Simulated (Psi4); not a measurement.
Run report: MoCl₄O (charge +1), single-point calculation

System: MoCl₄O, charge +1, multiplicity 2.
Method: wB97X/def2-SVP, UKS, core potentials def2 (Psi4 1.11).

The geometry is that of the parent species in another charge or spin state. The geometry comes from this level: PBE0-D4/def2-TZVP.

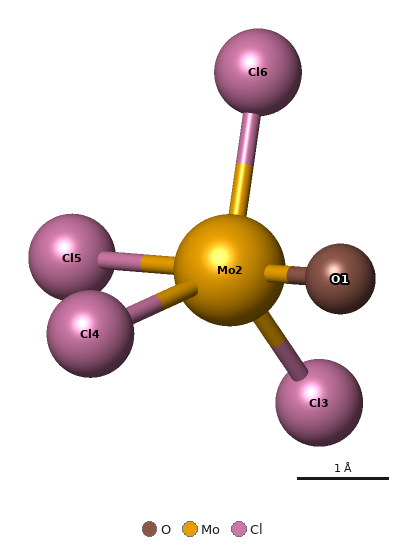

Figure 1. The input geometry (ball-and-stick view, seen at a tilt; atoms are numbered from 1 in the order of the input). Sticks mark near contacts. Bond lengths as drawn: Cl–Mo 2.23 to 2.37 Å and Mo–O 1.67 Å.

## Input file (cl4moo.inp)
```
memory 2200 mb

molecule m {
  1 2
  O     -0.647300    -1.552840     0.739910
  Mo    -0.060260    -0.144860     0.068810
  Cl     2.064980    -0.754570     0.382320
  Cl    -1.047850    -0.541190    -1.894310
  Cl     0.775250     1.861870    -0.884910
  Cl    -1.084830     1.131590     1.588170
  symmetry c1
  no_reorient
  no_com
}

set {
  basis                def2-SVP
  reference            uks
  puream               true
  e_convergence        1e-09
  d_convergence        1e-06
  scf_type             pk
  dft_radial_points    99
  dft_spherical_points 590
  maxiter              150
  level_shift          0.3
  level_shift_cutoff   1e-09
}

E, wfn = energy('wb97x', return_wfn=True)
```

Hardware: 1 thread of AMD EPYC (Zen 3), 128 GiB of memory available, shared host.

Launch command:
```bash
psi4 cl4moo.inp cl4moo.out -n 1
```

## What the program printed
```
Psi4 1.11 release

   => Loading Basis Set <=

    Name: DEF2-SVP
    Role: ORBITAL
    Keyword: BASIS

    !!!  WARNING: ECP capability is in beta. Please check occupations closely.  !!!

         ---------------------------------------------------------
                                   SCF
                              UKS Reference
                        1 Threads,   2098 MiB Core
         ---------------------------------------------------------

  ==> Geometry <==

    Molecular point group: c1
    Full point group: C1

    Geometry (in Angstrom), charge = 1, multiplicity = 2:

       Center              X                  Y                   Z               Mass
    ------------   -----------------  -----------------  -----------------  -----------------
         O           -0.647300000000    -1.552840000000     0.739910000000    15.994914619570
         MO          -0.060260000000    -0.144860000000     0.068810000000    97.905404820000
         CL           2.064980000000    -0.754570000000     0.382320000000    34.968852682000
         CL          -1.047850000000    -0.541190000000    -1.894310000000    34.968852682000
         CL           0.775250000000     1.861870000000    -0.884910000000    34.968852682000
         CL          -1.084830000000     1.131590000000     1.588170000000    34.968852682000

  Running in c1 symmetry.

  Rotational constants: A =      0.03456  B =      0.03454  C =      0.03230 [cm^-1]
  Rotational constants: A =   1036.07329  B =   1035.43851  C =    968.24986 [MHz]
  Nuclear repulsion =  614.411582442845543

  Charge       = 1
  Multiplicity = 2
  Electrons    = 89
  Nalpha       = 45
  Nbeta        = 44

  ==> Algorithm <==

  SCF Algorithm Type is PK.
  DIIS enabled.
  MOM disabled.
  Fractional occupation disabled.
  Guess Type is SAD.
  Energy threshold   = 1.00e-09
  Density threshold  = 1.00e-06
  Integral threshold = 1.00e-12

  ==> Primary Basis <==

  Basis Set: DEF2-SVP
    Blend: DEF2-SVP
    Number of shells: 49
    Number of basis functions: 117
    Number of Cartesian functions: 127
    Spherical Harmonics?: true
    Max angular momentum: 3

  Core potential: DEF2-SVP
    Number of shells: 4
    Number of ECP primitives: 14
    Number of ECP core electrons: 28
    Max angular momentum: 3

  ==> DFT Potential <==

   => LibXC <=

    Version 7.1.2

   => Composite Functional: WB97X <=

    wB97X Hyb-GGA Exchange-Correlation Functional

    Deriv               =              1
    GGA                 =           TRUE
    Meta                =          FALSE

    Exchange Hybrid     =           TRUE
    MP2 Hybrid          =          FALSE

   => Exchange-Correlation Functionals <=

    1.0000   wB97X range-separated functional

   => Exact (HF) Exchange <=

    0.8423            HF,LR [omega = 0.3000]
    0.1577               HF

   => LibXC Density Thresholds  <==

    XC_HYB_GGA_XC_WB97X:  1.00E-14

   => Molecular Quadrature <=

    Radial Scheme          =       TREUTLER
    Pruning Scheme         =           NONE
    Nuclear Scheme         =       TREUTLER

    Blocking Scheme        =         OCTREE
    BS radius alpha        =              1
    Pruning alpha          =              1
    Radial Points          =             99
    Spherical Points       =            590
    Total Points           =         332388
    Total Blocks           =           2557
    Max Points             =            256
    Max Functions          =            105
    Weights Tolerance      =       1.00E-15

  ==> Integral Setup <==

  Using in-core PK algorithm.
   Calculation information:
      Number of atoms:                   6
      Number of AO shells:              49
      Number of primitives:            103
      Number of atomic orbitals:       127
      Number of basis functions:       117

      Integral cutoff                 1.00e-12
      Number of threads:                 1

  Performing in-core PK
  Using 71487468 doubles for integral storage.
  We computed 560390 shell quartets total.
  Whereas there are 750925 unique shell quartets.

  Computing range-separated integrals for PK
  We computed 560390 wK shell quartets total.
  Whereas there are 750925 wK unique shell quartets.

  ==> DiskJK: Disk-Based J/K Matrices <==

    J tasked:                  Yes
    K tasked:                  Yes
    wK tasked:                 Yes
    Omega:               3.000E-01
    Memory [MiB]:             1429
    Schwarz Cutoff:          1E-12

  Cached 16.7% of DFT collocation blocks in 0.123 [GiB].

  Minimum eigenvalue in the overlap matrix is 7.2822845159E-03.
  Reciprocal condition number of the overlap matrix is 1.8017303629E-03.
    Using symmetric orthogonalization.

  ==> Pre-Iterations <==

  SCF Guess: Superposition of Atomic Densities via on-the-fly atomic UHF (no occupation information).

   -------------------------
    Irrep   Nso     Nmo
   -------------------------
     A        117     117
   -------------------------
    Total     117     117
   -------------------------

  ==> Iterations <==

                        Total Energy        Delta E     RMS |[F,P]|

   @UKS iter SAD: -1983.04389714570198   -1.98304e+03   0.00000e+00
   @UKS iter   1: -1982.38189850331196    6.61999e-01   1.10317e-02 DIIS/ADIIS/SHIFT
   @UKS iter   2: -1980.12143641163857    2.26046e+00   2.48012e-02 DIIS/ADIIS/SHIFT
   @UKS iter   3: -1982.66613053205265   -2.54469e+00   1.10571e-02 DIIS/ADIIS/SHIFT
   @UKS iter   4: -1983.15154829383368   -4.85418e-01   5.13058e-03 DIIS/ADIIS/SHIFT
   @UKS iter   5: -1983.26418206966514   -1.12634e-01   2.15343e-03 DIIS/ADIIS/SHIFT
   @UKS iter   6: -1983.29161490695014   -2.74328e-02   4.75686e-04 DIIS/ADIIS/SHIFT
   @UKS iter   7: -1983.29477963962927   -3.16473e-03   1.74670e-04 DIIS/ADIIS/SHIFT
   @UKS iter   8: -1983.29637753652287   -1.59790e-03   1.30033e-04 DIIS/ADIIS/SHIFT
   @UKS iter   9: -1983.29731454472198   -9.37008e-04   1.32167e-04 DIIS/ADIIS/SHIFT
[... 23 lines of further cycles ...]
   @UKS iter  33: -1983.29905657481277   -1.81449e-08   3.39342e-07 DIIS/SHIFT
   @UKS iter  34: -1983.29905658526081   -1.04480e-08   2.81750e-07 DIIS/SHIFT
   @UKS iter  35: -1983.29905659105589   -5.79507e-09   2.15024e-07 DIIS/SHIFT
   @UKS iter  36: -1983.29905659454334   -3.48746e-09   1.72453e-07 DIIS/SHIFT
   @UKS iter  37: -1983.29905659675910   -2.21576e-09   1.41649e-07 DIIS/SHIFT
   @UKS iter  38: -1983.29905659831002   -1.55092e-09   1.17744e-07 DIIS/SHIFT
   @UKS iter  39: -1983.29905659966721   -1.35719e-09   1.01149e-07 DIIS/SHIFT
   @UKS iter  40: -1983.29905660075838   -1.09117e-09   9.21394e-08 DIIS/SHIFT
   @UKS iter  41: -1983.29905660183840   -1.08002e-09   8.89903e-08 DIIS/SHIFT
   @UKS iter  42: -1983.29905660260874   -7.70342e-10   8.50962e-08 DIIS/SHIFT
  Energy and wave function converged.

  ==> Post-Iterations <==

   Electrons on quadrature grid:
      Nalpha   =   45.0000006741 ; deviation = 6.741e-07
      Nbeta    =   44.0000006057 ; deviation = 6.057e-07
      Ntotal   =   89.0000012798 ; deviation = 1.280e-06

   @Spin Contamination Metric:   1.008524672E-02
   @S^2 Expected:                7.500000000E-01
   @S^2 Observed:                7.600852467E-01
   @S   Expected:                5.000000000E-01
   @S   Observed:                5.000000000E-01

    Orbital Energies [Eh]
    ---------------------

    Alpha Occupied:

       1A   -101.782763     2A   -101.721256     3A   -101.718294
       4A   -101.709788     5A    -19.509249     6A     -9.854062
       7A     -9.793808     8A     -9.790921     9A     -9.782648
      10A     -7.630025    11A     -7.612307    12A     -7.609148
      13A     -7.558941    14A     -7.556102    15A     -7.554195
      16A     -7.553010    17A     -7.551533    18A     -7.549710
      19A     -7.547999    20A     -7.543833    21A     -7.540254
      22A     -3.091652    23A     -2.101117    24A     -2.081016
      25A     -2.080526    26A     -1.296603    27A     -1.235298
      28A     -1.180695    29A     -1.170916    30A     -1.163061
      31A     -0.812979    32A     -0.801410    33A     -0.789343
      34A     -0.753121    35A     -0.750163    36A     -0.746393
      37A     -0.744271    38A     -0.715452    39A     -0.692641
      40A     -0.670846    41A     -0.664420    42A     -0.655500
      43A     -0.643740    44A     -0.641185    45A     -0.632817

    Alpha Virtual:

      46A      0.003641    47A      0.004478    48A      0.033534
      49A      0.034652    50A      0.164892    51A      0.225124
      52A      0.278515    53A      0.281015    54A      0.291698
      55A      0.360444    56A      0.417635    57A      0.420006
      58A      0.475311    59A      0.475875    60A      0.482483
      61A      0.514171    62A      0.619492    63A      0.623169
      64A      0.791437    65A      0.821862    66A      0.825862
      67A      0.839119    68A      0.855418    69A      0.857424
      70A      0.858793    71A      0.872593    72A      0.879750
      73A      0.886659    74A      0.922937    75A      0.923437
      76A      0.924871    77A      0.925552    78A      0.936107
      79A      0.948853    80A      0.971050    81A      0.972829
      82A      0.973296    83A      0.982696    84A      1.009542
      85A      1.037437    86A      1.041646    87A      1.044720
      88A      1.078695    89A      1.151274    90A      1.156411
      91A      1.167492    92A      1.196478    93A      1.215645
      94A      1.289273    95A      1.302370    96A      1.304626
      97A      1.353210    98A      1.356249    99A      1.397236
     100A      1.398572   101A      1.400801   102A      1.465500
     103A      1.530789   104A      1.532908   105A      1.551649
     106A      1.632020   107A      1.735513   108A      1.738449
     109A      1.749748   110A      1.891414   111A      1.983423
     112A      2.790731   113A      2.790798   114A      2.987772
     115A      2.988248   116A      3.228549   117A     39.760830

    Beta Occupied:

       1A   -101.777104     2A   -101.720521     3A   -101.717703
       4A   -101.709654     5A    -19.510522     6A     -9.849792
       7A     -9.793178     8A     -9.790414     9A     -9.782535
      10A     -7.613875    11A     -7.608823    12A     -7.605659
      13A     -7.558196    14A     -7.555527    15A     -7.553392
      16A     -7.551344    17A     -7.550801    18A     -7.548433
      19A     -7.547919    20A     -7.543432    21A     -7.540147
      22A     -3.091472    23A     -2.100463    24A     -2.081024
      25A     -2.080445    26A     -1.298629    27A     -1.191125
      28A     -1.170954    29A     -1.165927    30A     -1.161428
      31A     -0.808224    32A     -0.788363    33A     -0.785307
      34A     -0.748561    35A     -0.747684    36A     -0.744464
      37A     -0.706809    38A     -0.689297    39A     -0.679530
      40A     -0.659458    41A     -0.643257    42A     -0.641356
      43A     -0.636860    44A     -0.627827

    Beta Virtual:

      45A     -0.105006    46A      0.004748    47A      0.007772
      48A      0.034586    49A      0.034736    50A      0.166266
      51A      0.225162    52A      0.279990    53A      0.280881
      54A      0.291394    55A      0.364509    56A      0.420268
      57A      0.420567    58A      0.475900    59A      0.483859
      60A      0.483977    61A      0.516280    62A      0.623816
      63A      0.625560    64A      0.799910    65A      0.824517
      66A      0.827640    67A      0.846185    68A      0.859198
      69A      0.877790    70A      0.888887    71A      0.890385
      72A      0.919717    73A      0.923462    74A      0.928441
      75A      0.931258    76A      0.934808    77A      0.937296
      78A      0.940378    79A      0.952896    80A      0.974895
      81A      0.975623    82A      0.986266    83A      0.987486
      84A      1.012850    85A      1.044290    86A      1.045012
      87A      1.047258    88A      1.079947    89A      1.157432
      90A      1.159280    91A      1.169123    92A      1.214087
      93A      1.220794    94A      1.291798    95A      1.303916
      96A      1.306165    97A      1.354752    98A      1.356547
      99A      1.398179   100A      1.399904   101A      1.403396
     102A      1.469211   103A      1.532460   104A      1.533769
     105A      1.551637   106A      1.632095   107A      1.736776
     108A      1.739070   109A      1.749958   110A      1.893054
     111A      1.984037   112A      2.786024   113A      2.786087
     114A      2.984632   115A      2.985618   116A      3.226150
     117A     39.760633

    Final Occupation by Irrep:
              A
    DOCC [    44 ]
    SOCC [     1 ]
    NA   [    45 ]
    NB   [    44 ]

  @UKS Final Energy: -1983.29905660260874

   => Energetics <=

    Nuclear Repulsion Energy =            614.4115824428455426
    One-Electron Energy =               -3965.2369156917429791
    Two-Electron Energy =                1464.7821470459016382
    DFT Exchange-Correlation Energy =     -97.2558703996128742
    Empirical Dispersion Energy =           0.0000000000000000
    VV10 Nonlocal Energy =                  0.0000000000000000
    Total Energy =                      -1983.2990566026087436

  UHF NO Occupations:
  HONO-2 :   43  A 1.9991577
  HONO-1 :   44  A 1.9967114
  HONO-0 :   45  A 1.0000000
  LUNO+0 :   46  A 0.0032886
  LUNO+1 :   47  A 0.0008423
  LUNO+2 :   48  A 0.0004188
  LUNO+3 :   49  A 0.0001717

Computation Completed

Properties will be evaluated at   0.000000,   0.000000,   0.000000 [a0]

Properties computed using the SCF density matrix

 Multipole Moments:

 ------------------------------------------------------------------------------------
     Multipole            Electronic (a.u.)      Nuclear  (a.u.)        Total (a.u.)
 ------------------------------------------------------------------------------------

 L = 1.  Multiply by 2.5417464519 to convert [e a0] to [Debye]
 Dipole X            :        -10.8982624           11.3502809            0.4520185
 Dipole Y            :        -26.2624093           27.2312180            0.9688087
 Dipole Z            :         12.5765437          -12.9744627           -0.3979190
 Magnitude           :                                                    1.1407237

 ------------------------------------------------------------------------------------

	total time  =         94 seconds =       1.57 minutes

    Psi4 run time: 0:01:33.86
```

## Results in brief

```csv
quantity,value
outcome,converged
total energy,−1983.299057 hartree
basis functions,117
⟨S²⟩,0.760
wall time,95 s
peak memory,0.89 GiB
```

## Remarks

Further notes kept with the run: occupations held by overlap or a lasting level shift; may not be the lowest state.
